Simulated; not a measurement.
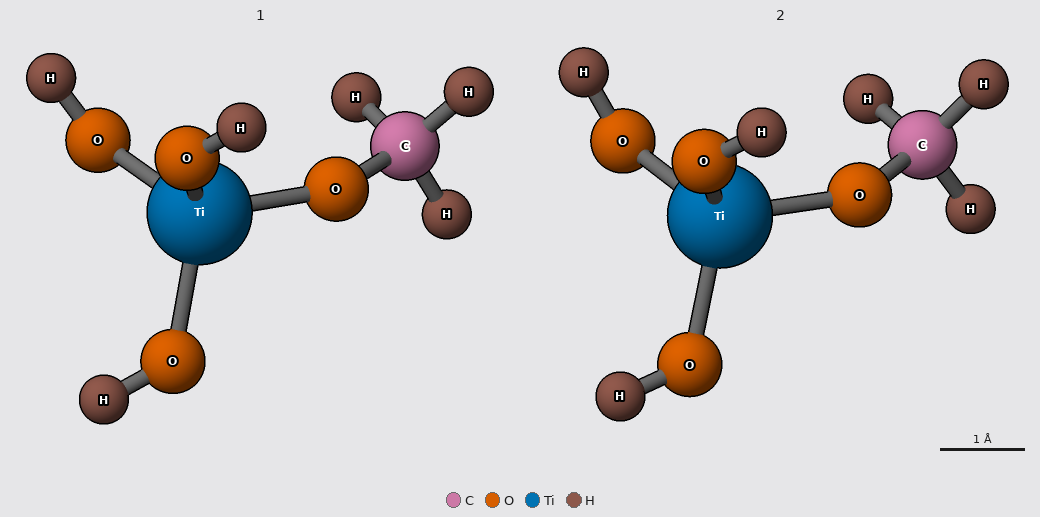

Two geometries of CH6O4Ti, drawn at one scale. One is the start of a relaxation, the other its converged end. Style: ball-and-stick. Shown from a free direction.

All numbers below come from RKS PBE0-D4/def2-TZVP. (force threshold 0.005 eV/Å; at most 150 steps)

### Which one is relaxed?

Structure 1 is the relaxed one. The start comes from PBE-D4/def2-SVP. The atom that moves furthest after the best rigid fit is an H atom (0.17 Å). By element the largest moves are H 0.17 Å, O 0.08 Å, Ti 0.04 Å, C 0.03 Å. Among the contacts that change: C–H 1.115 → 1.095 Å, O–Ti 1.790 → 1.773 Å, H–O 0.973 → 0.957 Å, O–Ti 1.817 → 1.812 Å. Among the angles between lasting bonds that change: C–O–Ti 143.5° → 148.9°, Ti–O–H 122.9° → 128.0°, Ti–O–H 125.5° → 129.1°. Over 14 accepted moves (15 points after the start) the energy falls by 1.08 kcal/mol. Largest force component: 0.64 eV/Å at the start, 0.0031 eV/Å at the end. The line search rejected the trial step at point 7 of the run, counted from 0. The run took 98 s on 4 threads of Arm Neoverse V2, with other jobs on the host.
